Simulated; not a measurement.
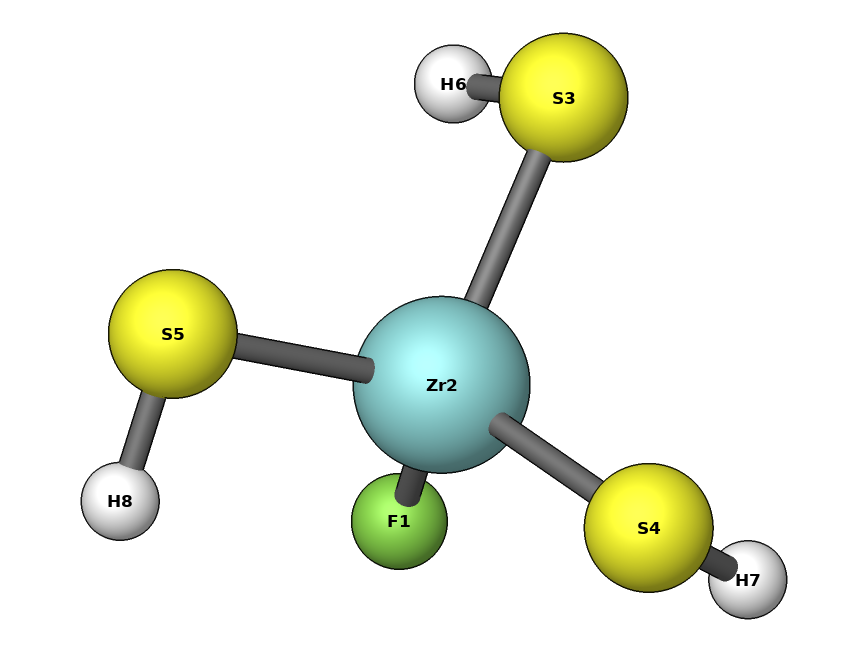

The questions are on Mulliken charges. Charge 0, singlet. Computed geometry: PBE0-D4/def2-TZVP optimisation. Properties computed with RKS r2SCAN-D4/def2-TZVPP, core potentials on Zr.

Give the Mulliken charges atom by atom.

| atom | value (e) |
| --- | --- |
| F1 | −0.36 |
| Zr2 | 0.94 |
| S3 | −0.31 |
| S4 | −0.31 |
| S5 | −0.31 |
| H6 | 0.12 |
| H7 | 0.12 |
| H8 | 0.12 |

Mulliken values depend strongly on the basis set and can even reverse the polarity of a bond.

Timing: a run of the r2SCAN-D4/def2-TZVPP single point behind this (8 atoms in its input) took 8.5 s of wall time on 4 threads of Arm Neoverse V1. The host was shared, and the program was a development build.
